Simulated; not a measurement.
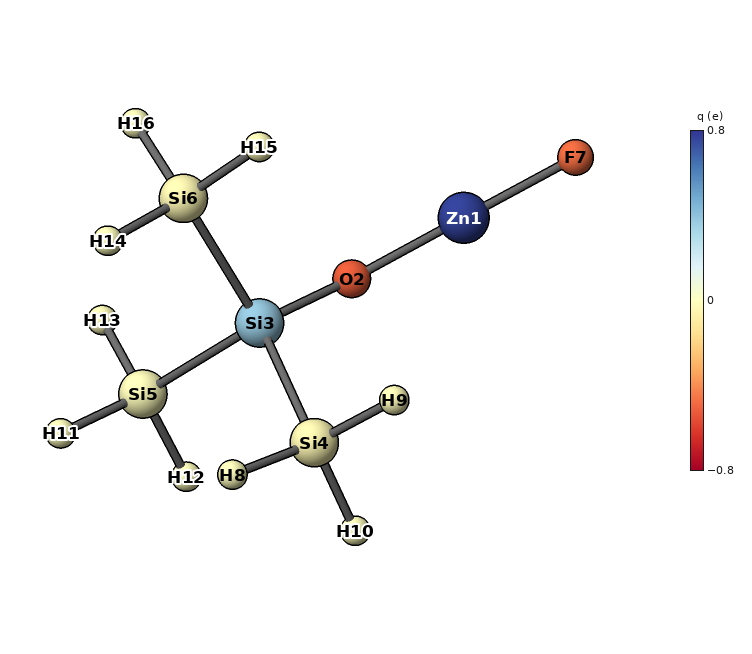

Atoms are coloured by their Mulliken charges. The computed structure is the end point of a PBE0-D4/def2-TZVP optimisation. Method: RKS PBE0-D4/def2-TZVP.

Which atom carries the highest charge (most positive or least negative)?

Answer. Zn1 (0.76 e).

And the lowest?

Answer. O2 (−0.51 e).

List the Mulliken charges.

```
atom  value (e)
 Zn1       0.76
  O2      −0.51
 Si3       0.37
 Si4      −0.03
 Si5      −0.01
 Si6      −0.03
  F7      −0.47
  H8       0.00
  H9      −0.02
 H10      −0.01
 H11      −0.01
 H12      −0.01
 H13      −0.01
 H14       0.00
 H15      −0.02
 H16      −0.01
```

Mulliken values depend strongly on the basis set and can even reverse the polarity of a bond.

Run time: the PBE0-D4/def2-TZVP vibrational analysis behind this (16 atoms in its input) took 3.8 min on one NVIDIA H100 GPU, with 4 threads of AMD EPYC 7R13. The host and GPU were shared, and the program was a development build.
